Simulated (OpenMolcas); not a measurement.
# triplet PbO at 6 levels

We compute a comparison of 6 runs (U-revPBE/def2-TZVP, UBLYP/def2-TZVP, UM06-2X/def2-TZVP, UM06-L/def2-TZVP, UPBE0/def2-TZVP, USVWN5/def2-TZVP) of triplet PbO. 

The results are computed with OpenMolcas 26.06.

### 1 The structure to begin with

PbO: 2 atoms, total charge 0, spin state triplet. SMILES of the parent species: `[O][Pb]`. The bond length is the one measured for the parent species. That shape belongs to the parent species and isn't relaxed for this state.

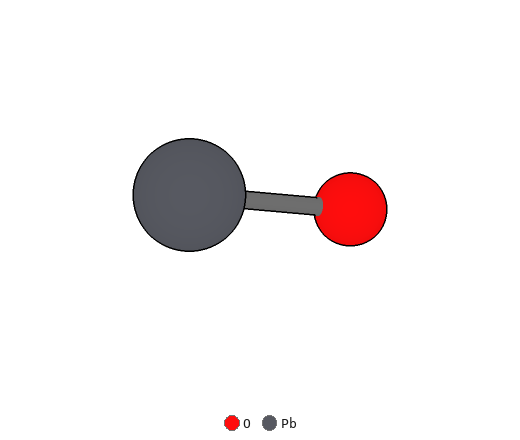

Viewed from a chosen angle; oxygen red, lead dark grey.

### 2 The energy at U-revPBE/def2-TZVP (core potential) (run 1)

mol.xyz reads:

```xyz
2

O      0.000000     0.000000     0.000000
Pb     0.000000     0.000000     1.921813
```

job.inp reads:

```
&gateway
baslib = $CurrDir
coord = mol.xyz
basis = def2-TZVP
group = NoSym
&seward
gridinput
Grid=UltraFine
End of Grid
&scf
uhf
spin = 3
ksdft = revPBE
thresholds = 1e-10 1e-07 1e-07 1e-05
prorbitals = 1
```

The basis set def2-TZVP is read from a file made from the Basis Set Exchange's data (not shown).

Started as:

```
$ export MOLCAS_MEM=1860
$ pymolcas job.inp > job.log
```

Log:

```text
--- Start Module: gateway ---
[...]
--- Stop Module: gateway /rc=_RC_ALL_IS_WELL_ ---
--- Start Module: seward ---
[...]
      Basis functions           81
--- Stop Module: seward /rc=_RC_ALL_IS_WELL_ ---
[...]
--- Start Module: scf ---
[...]
       Convergence after  30 Iterations
[...]
::    Total KS-DFT energy                            -268.0737067487
[...]
      Total spin, S                                     1.0017609816
[...]
      Total electronic charge=   30.000000
      Total            charge=   -0.000000
[...]
      Dipole Moment (debye):
      Origin of the operator (angstrom)=    0.0000    0.0000    1.7846
                   X= -1.2197E-15               Y= -4.3250E-15               Z=  2.9184E+00           Total=  2.9184E+00
      Quadrupole Moment (debye*angstrom):
[...]
--- Stop Module: scf /rc=_RC_ALL_IS_WELL_ ---
[...]
```

Wall time 23 s (1 thread of Intel Xeon 6975P-C (Granite Rapids), shared host); peak memory 0.45 GiB.

### 3 A single-point energy at UBLYP/def2-TZVP (core potential) (run 2)

test.input reads:

```
>>> EXPORT MOLCAS_PRINT=2

&gateway
 baslib
 $CurrDir
 coord
 2
 angstrom
 O        0.000000       0.000000       0.000000
 Pb       0.000000       0.000000       1.921813
 basis
 def2-TZVP
 group
 NoSym

&seward
 gridinput
 Grid=UltraFine
 End of Grid

&scf
 uhf
 spin
 3
 ksdft
 BLYP
 thresholds
 1e-10 1e-07 1e-07 1e-05
 prorbitals
 1 2
```

The basis set def2-TZVP is read from a file made from the Basis Set Exchange's data (not shown).

Started as:

```
$ export MOLCAS_MEM=1860
$ pymolcas test.input > test.log
```

Log:

```text
--- Start Module: gateway ---
[...]
--- Stop Module: gateway /rc=_RC_ALL_IS_WELL_ ---
--- Start Module: seward ---
[...]
      Basis functions           81
--- Stop Module: seward /rc=_RC_ALL_IS_WELL_ ---
[...]
--- Start Module: scf ---
[...]
       Convergence after  31 Iterations
[...]
::    Total KS-DFT energy                            -267.9890758211
[...]
      Total spin, S                                     1.0016466187
[...]
      Total electronic charge=   30.000000
      Total            charge=   -0.000000
[...]
      Dipole Moment (debye):
      Origin of the operator (angstrom)=    0.0000    0.0000    1.7846
                   X=  9.6815E-15               Y=  1.4771E-15               Z=  3.0017E+00           Total=  3.0017E+00
      Quadrupole Moment (debye*angstrom):
[...]
--- Stop Module: scf /rc=_RC_ALL_IS_WELL_ ---
[...]
```

It took 19 s on 1 thread of Intel Xeon 6975P-C (Granite Rapids), shared host; peak memory 0.45 GiB.

Runs 3 to 5 aren't shown in full; the table further down has their settings and results.

### 4 The energy at USVWN5/def2-TZVP (core potential) (run 6)

mol.xyz is that of step 2.

run.input reads:

```
>>> EXPORT MOLCAS_PRINT=2

&GATEWAY
 BasLib = $CurrDir
 Coord = mol.xyz
 Basis = def2-TZVP
 Group = NoSym

&SEWARD
 GridInput
 Grid=UltraFine
 End of Grid

&SCF
 UHF
 Spin = 3
 KSDFT = SVWN5
 Thresholds = 1e-10 1e-07 1e-07 1e-05
 PrOrbitals = 0
```

The basis set def2-TZVP is read from a file made from the Basis Set Exchange's data (not shown).

Started as:

```
$ export MOLCAS_MEM=1860
$ pymolcas run.input > run.log
```

Log:

```text
--- Start Module: gateway ---
[...]
--- Stop Module: gateway /rc=_RC_ALL_IS_WELL_ ---
--- Start Module: seward ---
[...]
      Basis functions           81
--- Stop Module: seward /rc=_RC_ALL_IS_WELL_ ---
[...]
--- Start Module: scf ---
[...]
       Convergence after  29 Iterations
[...]
::    Total KS-DFT energy                            -267.2185019018
[...]
      Total spin, S                                     1.0016175806
[...]
      Total electronic charge=   30.000000
      Total            charge=   -0.000000
[...]
      Dipole Moment (debye):
      Origin of the operator (angstrom)=    0.0000    0.0000    1.7846
                   X= -1.8843E-16               Y=  5.7805E-15               Z= -1.4358E-01           Total=  1.4358E-01
      Quadrupole Moment (debye*angstrom):
[...]
--- Stop Module: scf /rc=_RC_ALL_IS_WELL_ ---
[...]
```

Run time: 11 s. Hardware: 1 thread of Intel Xeon 6975P-C (Granite Rapids), shared host; peak memory 0.45 GiB.

### 5 The series

```csv
run,level,energy (Eh),dipole moment (D),HOMO energy (eV),⟨S²⟩,wall time
1,U-revPBE/def2-TZVP (core potential),-268.073707,2.92,-3.44,2.005,23 s
2,UBLYP/def2-TZVP (core potential),-267.989076,3.00,-3.31,2.005,19 s
3,UM06-2X/def2-TZVP (core potential),-267.856401,3.43,-5.43,2.019,29 s
4,UM06-L/def2-TZVP (core potential),-268.116087,2.93,-3.24,2.011,26 s
5,UPBE0/def2-TZVP (core potential),-267.930380,3.13,-4.42,2.010,18 s
6,USVWN5/def2-TZVP (core potential),-267.218502,0.14,-3.68,2.005,11 s
```

### 6 Outcome

| quantity | value |
| --- | --- |
| run 6: total energy | -267.21850 Eh |
| run 6: dipole moment | 0.14 D |
| run 6: HOMO energy (highest over α and β) | -3.68 eV |
| run 6: ⟨S²⟩ | 2.005 |

What this shows: The dipole moment runs from 0.14 D (USVWN5/def2-TZVP) to 3.43 D (UM06-2X/def2-TZVP). A spread this wide suggests that the runs stand on different electronic states. Totals of different functionals can't be ranked against each other. All runs together took 2.1 min, the longest 29 s.
